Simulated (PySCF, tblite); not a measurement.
# C4H6O: protonation, NMR shifts

Wanted: protonation, NMR shifts for C4H6O (`O=C1CCC1`).

Computed with tblite 0.8.0 and PySCF 2.14.0 and routines of our own; the level stands in each step. Atoms count from 0.

## 1. The starting structure

11 atoms, charge 0, multiplicity 1; geometry from: start built from the parent or by distance geometry.

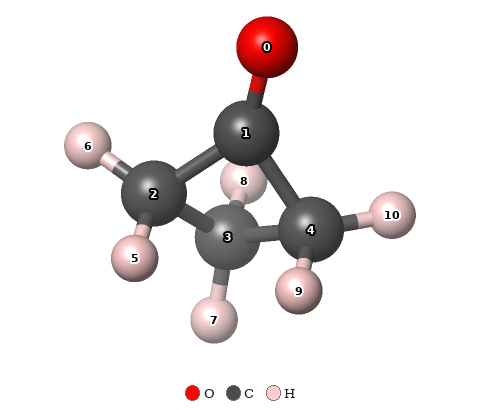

The starting geometry (oxygen red, carbon dark grey, hydrogen pink).

## 2. Relaxing the molecule with GFN2-xTB

The job: settings as JSON, then the geometry in Å.

```
{"job": {"kind": "relax", "xc": "GFN2-xTB", "basis": "xTB"}, "charge": 0, "multiplicity": 1}
O      2.051400    -0.625000    -0.959600
C      1.019900    -0.225600    -0.400400
C      0.158000     0.964200    -0.372800
C     -0.984200    -0.020900    -0.111100
C      0.111000    -0.780200     0.686300
H      0.294200     1.550900     0.533500
H      0.069200     1.508900    -1.333100
H     -1.785600     0.336300     0.552900
H     -1.308500    -0.577800    -1.015400
H      0.372900    -0.264000     1.635000
H      0.012600    -1.861600     0.732900
```

The run is started by

```
OMP_NUM_THREADS=1 python redox_run.py task.json out
```

This one command runs all jobs of the session in turn.

Log:

```text
step      E/eV     max force
  0    -425.33281    3.978
  1    -425.50247    5.742
  2    -425.70050    1.190
  3    -425.78460    0.822
  4    -425.84062    0.606
  5    -425.86418    0.547
  6    -425.89288    0.560
  7    -425.90983    0.400
  8    -425.92056    0.341
  9    -425.92943    0.323
 10    -425.94177    0.489
 11    -425.95748    0.515
 12    -425.97666    0.343
 13    -425.99398    0.284
 14    -426.00549    0.395
 15    -426.01437    0.419
 16    -426.02316    0.312
 17    -426.03090    0.222
 18    -426.03879    0.293
 19    -426.04854    0.364
 20    -426.06009    0.460
 21    -426.07228    0.430
 22    -426.08426    0.351
 23    -426.09521    0.332
 24    -426.10452    0.350
 25    -426.11200    0.403
 26    -426.11719    0.355
 27    -426.12027    0.164
 28    -426.10847    1.130
 29    -426.12273    0.155
 30    -426.12356    0.075
 31    -426.12491    0.059
 32    -426.12581    0.075
 33    -426.12620    0.076
 34    -426.12678    0.056
 35    -426.12707    0.042
 36    -426.12727    0.040
 37    -426.12738    0.056
 38    -426.12750    0.057
 39    -426.12759    0.039
 40    -426.12766    0.018
 41    -426.12771    0.023
 42    -426.12775    0.026
 43    -426.12779    0.019
 44    -426.12782    0.015
 45    -426.12783    0.013
 46    -426.12784    0.009
```

Step by step: (not every step is listed)

| step | energy from step 0 (eV) | largest force (eV/Å) |
| --- | --- | --- |
| 0 | 0.0000 | 3.9784 |
| 1 | -0.1697 | 5.7418 |
| 2 | -0.3677 | 1.1899 |
| 3 | -0.4518 | 0.8219 |
| 4 | -0.5078 | 0.6055 |
| 5 | -0.5314 | 0.5467 |
| 6 | -0.5601 | 0.5596 |
| 7 | -0.5770 | 0.3996 |
| 8 | -0.5878 | 0.3409 |
| 11 | -0.6247 | 0.5151 |
| 14 | -0.6727 | 0.3950 |
| 17 | -0.6981 | 0.2216 |
| 20 | -0.7273 | 0.4599 |
| 23 | -0.7624 | 0.3322 |
| 26 | -0.7844 | 0.3552 |
| 29 | -0.7899 | 0.1550 |
| 32 | -0.7930 | 0.0749 |
| 35 | -0.7943 | 0.0425 |
| 38 | -0.7947 | 0.0565 |
| 41 | -0.7949 | 0.0232 |
| 42 | -0.7949 | 0.0258 |
| 43 | -0.7950 | 0.0189 |
| 44 | -0.7950 | 0.0148 |
| 45 | -0.7950 | 0.0127 |
| 46 | -0.7950 | 0.0094 |

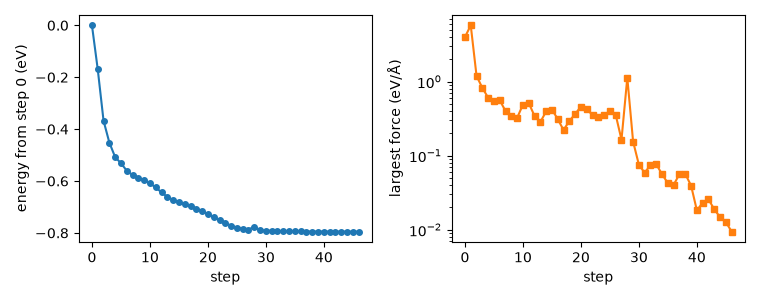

Energy and force, step by step.

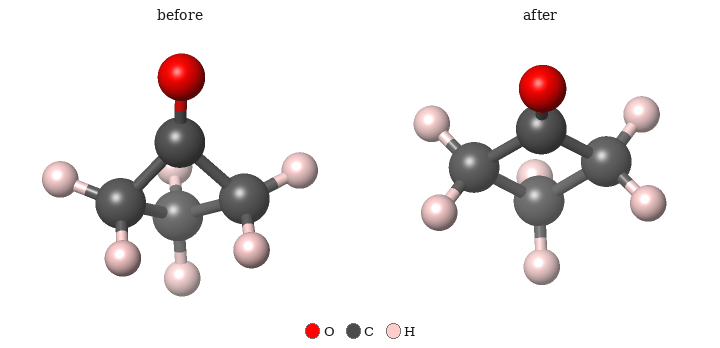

The geometry before (left) and after (right).

Distances of close pairs at the start and the end, largest changes first:

| bond | before (Å) | after (Å) | change (Å) |
| --- | --- | --- | --- |
| C1–C2 | 1.469 | 1.514 | +0.045 |
| O0–C1 | 1.239 | 1.196 | -0.044 |
| C3–H8 | 1.110 | 1.087 | -0.023 |
| C4–H9 | 1.111 | 1.088 | -0.023 |
| C2–H6 | 1.108 | 1.089 | -0.019 |
| C3–H7 | 1.100 | 1.087 | -0.013 |
| C3–C4 | 1.553 | 1.540 | -0.013 |
| C2–C3 | 1.531 | 1.540 | +0.009 |

The next job starts from the end point, and lists it.

## 3. Harmonic vibrations with GFN2-xTB

The job: settings as JSON, then the geometry in Å.

```
{"job": {"kind": "ir", "xc": "GFN2-xTB", "basis": "xTB"}, "charge": 0, "multiplicity": 1}
O      2.326942    -0.176355    -0.248925
C      1.141013    -0.086083    -0.124470
C      0.112238     0.927375    -0.579116
C     -0.977374     0.073037     0.095546
C      0.089405    -0.940476     0.550351
H      0.262033     1.920073    -0.158093
H      0.035743     1.023816    -1.660746
H     -1.495160     0.572700     0.910561
H     -1.712297    -0.335026    -0.593919
H      0.226319    -1.032735     1.626254
H      0.001989    -1.940985     0.130629
```

Log:

```text
mode    cm-1     km/mol
  1      75.4      6.77
  2     406.1      0.62
  3     479.8     13.68
  4     657.6      0.00
  5     692.2      0.39
  6     767.7     13.88
  7     909.0      3.83
  8     948.4      0.00
  9    1026.6      8.79
 10    1042.4     12.60
 11    1052.3      1.42
 12    1073.9    132.63
 13    1159.6      0.59
 14    1166.6      0.00
 15    1205.3      6.78
 16    1222.7      6.65
 17    1252.6      3.43
 18    1416.6     24.62
 19    1423.5      5.20
 20    1481.3      0.98
 21    1859.2    476.76
 22    2999.0      3.38
 23    3002.9      0.05
 24    3013.3      6.05
 25    3015.5     21.97
 26    3029.1     46.58
 27    3032.5     29.86
ZPE 235.729  H(298)-E 250.855  G(298)-E 164.850 kJ/mol  S 288.46 J/(mol K)
```

The strongest bands and the atoms that carry them (share of the mass-weighted mode):

| cm⁻¹ | km/mol | atoms |
| --- | --- | --- |
| 480 | 13.7 | O0 40 %, C2 16 %, C4 16 %, C1 12 % |
| 768 | 13.9 | H7 26 %, H8 26 % |
| 1074 | 132.6 | C1 59 %, C4 13 %, C2 12 % |
| 1417 | 24.6 | H10 24 %, H9 24 %, H6 22 %, H5 22 % |
| 1859 | 476.8 | C1 65 %, O0 34 % |
| 3016 | 22.0 | H9 38 %, H10 38 % |
| 3029 | 46.6 | H7 40 %, H8 35 % |
| 3032 | 29.9 | H8 50 %, H7 45 % |

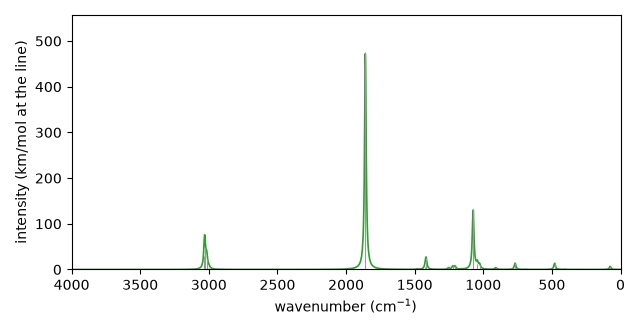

The infrared spectrum from these modes, unscaled. Lines are broadened to a width of 14 cm⁻¹ (Lorentzian).

## 4. Optimising the geometry at PBE0-D3(BJ)/def2-SVP

The job, as its differences from that of step 3:

```diff
@@ -1,2 +1,2 @@
-{"job": {"kind": "ir", "xc": "GFN2-xTB", "basis": "xTB"}, "charge": 0, "multiplicity": 1}
+{"job": {"xc": "PBE0", "basis": "def2-SVP", "d3": "d3bj", "grid": 1, "kind": "geom"}, "charge": 0, "multiplicity": 1}
 O      2.326942    -0.176355    -0.248925
```

Log:

```text
step   0  E = -230.79957577  max force = 0.008907
step   1  E = -230.80052729  max force = 0.001989
step   2  E = -230.80053655  max force = 0.000059
optimisation converged
```

Run time: 7.5 s. Hardware: 1 thread of AMD EPYC 7R43, shared host.

Relaxation path:

| step | energy from step 0 (eV) | largest force component (eV/Å) |
| --- | --- | --- |
| 0 | 0.0000 | 0.4580 |
| 1 | -0.0259 | 0.1023 |
| 2 | -0.0261 | 0.0030 |

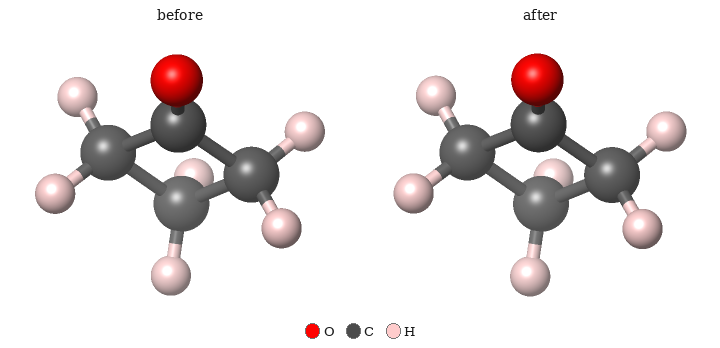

Before and after, at one scale.

Close pairs (by a distance rule), those that changed most:

| bond | before (Å) | after (Å) | change (Å) |
| --- | --- | --- | --- |
| C1–C4 | 1.514 | 1.528 | +0.014 |
| C1–C2 | 1.514 | 1.527 | +0.013 |
| C4–H9 | 1.088 | 1.102 | +0.013 |
| C4–H10 | 1.088 | 1.102 | +0.013 |
| C2–H5 | 1.089 | 1.102 | +0.013 |
| C2–H6 | 1.089 | 1.102 | +0.013 |
| C3–H8 | 1.087 | 1.098 | +0.011 |
| C3–H7 | 1.087 | 1.098 | +0.011 |

The end geometry stands in the next job.

| at the end point | value |
| --- | --- |
| point group (found at 0.08 Å tolerance) | C2v |
| rotational constants (GHz, main isotopes) | 10.910, 4.833, 3.577 |
| dipole moment (D) | 2.73 |

## 5. Harmonic vibrations (C4H6O): PBE0-D3(BJ)/def2-SVP

The job: settings as JSON, then the geometry in Å.

```
{"job": {"xc": "PBE0", "basis": "def2-SVP", "d3": "d3bj", "grid": 2, "kind": "hessian"}, "charge": 0, "multiplicity": 1}
O      2.328768    -0.190602    -0.254286
C      1.145411    -0.091939    -0.125060
C      0.113981     0.937019    -0.583889
C     -0.980081     0.077695     0.095233
C      0.081688    -0.948995     0.558698
H      0.280078     1.940737    -0.160849
H      0.051011     1.037819    -1.679219
H     -1.509283     0.583098     0.914386
H     -1.728356    -0.329590    -0.598139
H      0.229510    -1.043215     1.646468
H     -0.000019    -1.964421     0.139076
```

Log:

```text
coarse grid: 9152 points
cycle   1  E = -230.6440553041  dE =  6.601e-01  |g| = 7.377e-01  |ddm| = 3.501e+00
cycle   2  E = -230.2988910146  dE =  3.452e-01  |g| = 1.520e+00  |ddm| = 3.083e+00
cycle   3  E = -230.7535593247  dE = -4.547e-01  |g| = 1.464e-01  |ddm| = 2.301e+00
cycle   4  E = -230.7585175513  dE = -4.958e-03  |g| = 5.031e-02  |ddm| = 1.930e-01
cycle   5  E = -230.7591212258  dE = -6.037e-04  |g| = 6.923e-03  |ddm| = 4.993e-02
cycle   6  E = -230.7591302736  dE = -9.048e-06  |g| = 2.729e-03  |ddm| = 7.917e-03
final grid: 88272 points
cycle   7  E = -230.8005465693  dE =  5.611e-06  |g| = 1.374e-02  |ddm| = 2.677e-02
cycle   8  E = -230.8004341714  dE =  1.124e-04  |g| = 2.747e-02  |ddm| = 3.755e-02
cycle   9  E = -230.8005851546  dE = -1.510e-04  |g| = 1.851e-03  |ddm| = 2.609e-02
cycle  10  E = -230.8005859436  dE = -7.890e-07  |g| = 1.082e-04  |ddm| = 1.686e-03
cycle  11  E = -230.8005859464  dE = -2.738e-09  |g| = 2.339e-05  |ddm| = 1.786e-04
cycle  12  E = -230.8005859465  dE = -9.618e-11  |g| = 1.314e-05  |ddm| = 4.227e-05
cycle  13  E = -230.8005859465  dE = -4.457e-11  |g| = 1.204e-06  |ddm| = 1.285e-05
converged SCF energy = -230.8005859465

mode    cm-1
  1     -26.4
  2     401.5
  3     472.3
  4     604.7
  5     686.2
  6     736.8
  7     853.7
  8     949.6
  9     965.7
 10    1002.4
 11    1086.5
 12    1114.4
 13    1191.5
 14    1213.5
 15    1216.0
 16    1240.5
 17    1278.5
 18    1391.2
 19    1406.6
 20    1468.8
 21    1949.1
 22    3081.7
 23    3085.5
 24    3109.9
 25    3144.2
 26    3148.6
 27    3174.4
ZPE 239.254  H(298)-E 254.807  G(298)-E 167.479 kJ/mol  S 292.90 J/(mol K)
```

Wall time 86 s (1 thread of AMD EPYC 7R43, shared host); peak memory 1.6 GiB.

Zero-point energy 239.25 kJ/mol (xTB gave 235.73). The log holds an imaginary mode, so this geometry is no minimum and the value is not that of one.

## 6. Single point (C₄H₆O): wB97X-D3(BJ)/def2-TZVP

Geometry: PBE0-D3(BJ)/def2-SVP.

The job, as its differences from that of step 5:

```diff
@@ -1,2 +1,2 @@
-{"job": {"xc": "PBE0", "basis": "def2-SVP", "d3": "d3bj", "grid": 2, "kind": "hessian"}, "charge": 0, "multiplicity": 1}
+{"job": {"kind": "sp", "xc": "wB97X", "basis": "def2-TZVP", "d3": "d3bj", "grid": 2}, "charge": 0, "multiplicity": 1}
 O      2.328768    -0.190602    -0.254286
```

Log:

```text
coarse grid: 9152 points
cycle   1  E = -231.2936313294  dE =  9.249e-01  |g| = 7.843e-01  |ddm| = 2.463e+00
cycle   2  E = -231.1806826367  dE =  1.129e-01  |g| = 1.183e+00  |ddm| = 1.660e+00
cycle   3  E = -231.4204640792  dE = -2.398e-01  |g| = 5.126e-02  |ddm| = 1.090e+00
cycle   4  E = -231.4211397264  dE = -6.756e-04  |g| = 2.901e-02  |ddm| = 9.880e-02
cycle   5  E = -231.4213714200  dE = -2.317e-04  |g| = 6.717e-03  |ddm| = 3.320e-02
cycle   6  E = -231.4213918302  dE = -2.041e-05  |g| = 1.835e-03  |ddm| = 1.911e-02
cycle   7  E = -231.4213940596  dE = -2.229e-06  |g| = 6.291e-04  |ddm| = 9.011e-03
final grid: 88272 points
cycle   8  E = -231.4124908030  dE = -3.867e-05  |g| = 5.036e-03  |ddm| = 4.853e-02
cycle   9  E = -231.4124879344  dE =  2.869e-06  |g| = 6.594e-03  |ddm| = 6.796e-03
cycle  10  E = -231.4124952664  dE = -7.332e-06  |g| = 3.559e-04  |ddm| = 4.147e-03
cycle  11  E = -231.4124952902  dE = -2.383e-08  |g| = 1.650e-04  |ddm| = 4.725e-04
cycle  12  E = -231.4124952969  dE = -6.726e-09  |g| = 2.050e-05  |ddm| = 1.926e-04
converged SCF energy = -231.4124952969
```

It took 6.3 s on 1 thread of AMD EPYC 7R43, shared host; peak memory 0.66 GiB.

## 7. Optimising the geometry with GFN2-xTB

This step treats C4H7O+, `[OH+]=C1CCC1`.

The job: settings as JSON, then the geometry in Å.

```
{"job": {"kind": "relax", "xc": "GFN2-xTB", "basis": "xTB"}, "charge": 1, "multiplicity": 1}
O      2.345000    -0.196700    -0.259600
C      1.134700    -0.083300    -0.148100
C      0.131400     0.929400    -0.580700
C     -0.982600     0.092300     0.074600
C      0.078500    -0.952800     0.570000
H      0.269100     1.939000    -0.169600
H      0.051400     1.043600    -1.690200
H     -1.497800     0.592100     0.919400
H     -1.719300    -0.336400    -0.599400
H      0.220200    -1.045900     1.651800
H     -0.006900    -1.968400     0.132200
H      2.834400     0.083300     0.543800
```

Log:

```text
step      E/eV     max force
  0    -426.57838    5.745
  1    -426.75456    3.019
  2    -426.87464    1.255
  3    -426.92795    0.973
  4    -426.98485    1.470
  5    -427.11385    2.623
  6    -427.21476    1.823
  7    -427.44033    1.240
  8    -427.25509    5.552
  9    -427.50368    0.534
 10    -427.52085    0.446
 11    -427.57239    0.413
 12    -427.58598    0.421
 13    -427.61339    0.314
 14    -427.62825    0.355
 15    -427.64264    0.277
 16    -427.65015    0.454
 17    -427.65598    0.251
 18    -427.66068    0.224
 19    -427.66698    0.161
 20    -427.66933    0.106
 21    -427.67119    0.098
 22    -427.67176    0.097
 23    -427.67222    0.079
 24    -427.67257    0.049
 25    -427.67283    0.038
 26    -427.67301    0.037
 27    -427.67319    0.048
 28    -427.67341    0.049
 29    -427.67363    0.048
 30    -427.67379    0.030
 31    -427.67389    0.025
 32    -427.67397    0.023
 33    -427.67404    0.031
 34    -427.67411    0.029
 35    -427.67419    0.028
 36    -427.67425    0.020
 37    -427.67429    0.017
 38    -427.67432    0.017
 39    -427.67436    0.020
 40    -427.67442    0.032
 41    -427.67453    0.037
 42    -427.67466    0.033
 43    -427.67477    0.026
 44    -427.67487    0.028
 45    -427.67499    0.032
 46    -427.67519    0.045
 47    -427.67548    0.058
 48    -427.67580    0.052
 49    -427.67607    0.047
 50    -427.67628    0.043
 51    -427.67649    0.035
 52    -427.67671    0.046
 53    -427.67690    0.046
 54    -427.67702    0.030
 55    -427.67709    0.024
 56    -427.67714    0.020
 57    -427.67716    0.014
 58    -427.67718    0.011
 59    -427.67719    0.006
```

Relaxation path: (not every step is listed) (the energy doesn't fall at every step)

| step | energy from step 0 (eV) | largest force (eV/Å) |
| --- | --- | --- |
| 0 | 0.0000 | 5.7452 |
| 1 | -0.1762 | 3.0191 |
| 2 | -0.2963 | 1.2546 |
| 3 | -0.3496 | 0.9730 |
| 4 | -0.4065 | 1.4697 |
| 5 | -0.5355 | 2.6233 |
| 6 | -0.6364 | 1.8234 |
| 7 | -0.8620 | 1.2401 |
| 8 | -0.6767 | 5.5515 |
| 12 | -1.0076 | 0.4213 |
| 16 | -1.0718 | 0.4537 |
| 20 | -1.0910 | 0.1062 |
| 24 | -1.0942 | 0.0491 |
| 28 | -1.0950 | 0.0491 |
| 32 | -1.0956 | 0.0234 |
| 36 | -1.0959 | 0.0198 |
| 40 | -1.0960 | 0.0317 |
| 44 | -1.0965 | 0.0279 |
| 48 | -1.0974 | 0.0518 |
| 52 | -1.0983 | 0.0465 |
| 54 | -1.0986 | 0.0301 |
| 55 | -1.0987 | 0.0242 |
| 56 | -1.0988 | 0.0202 |
| 57 | -1.0988 | 0.0140 |
| 58 | -1.0988 | 0.0112 |
| 59 | -1.0988 | 0.0060 |

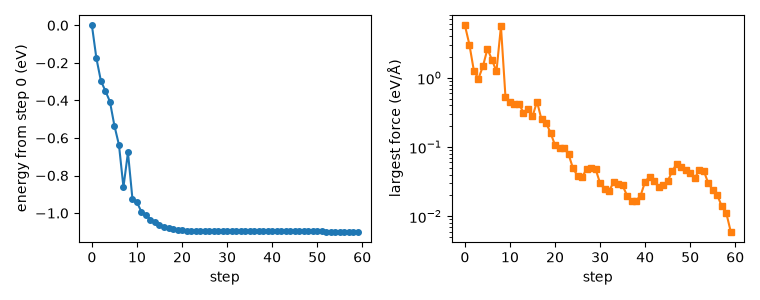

Energy and largest force along the relaxation.

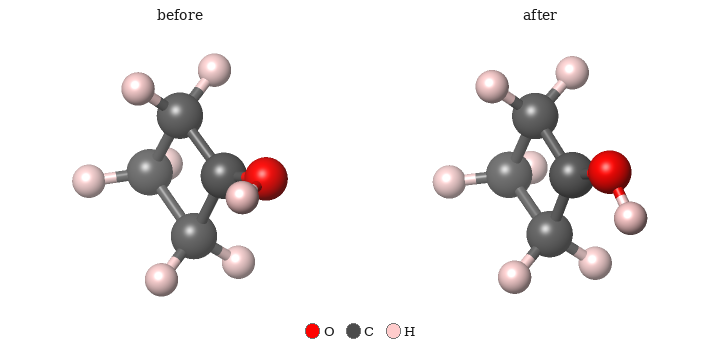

The geometry before (left) and after (right).

Distances of close pairs at the start and the end, largest changes first:

| bond | before (Å) | after (Å) | change (Å) |
| --- | --- | --- | --- |
| C1–C4 | 1.545 | 1.467 | -0.078 |
| O0–C1 | 1.221 | 1.261 | +0.040 |
| C1–C2 | 1.490 | 1.463 | -0.026 |
| C2–H6 | 1.118 | 1.093 | -0.025 |
| C3–C4 | 1.570 | 1.545 | -0.025 |
| C3–H7 | 1.109 | 1.085 | -0.023 |
| C4–H10 | 1.109 | 1.093 | -0.016 |
| C2–H5 | 1.099 | 1.093 | -0.006 |

The end geometry stands in the next job.

(Part 1 of 4 ends here.)
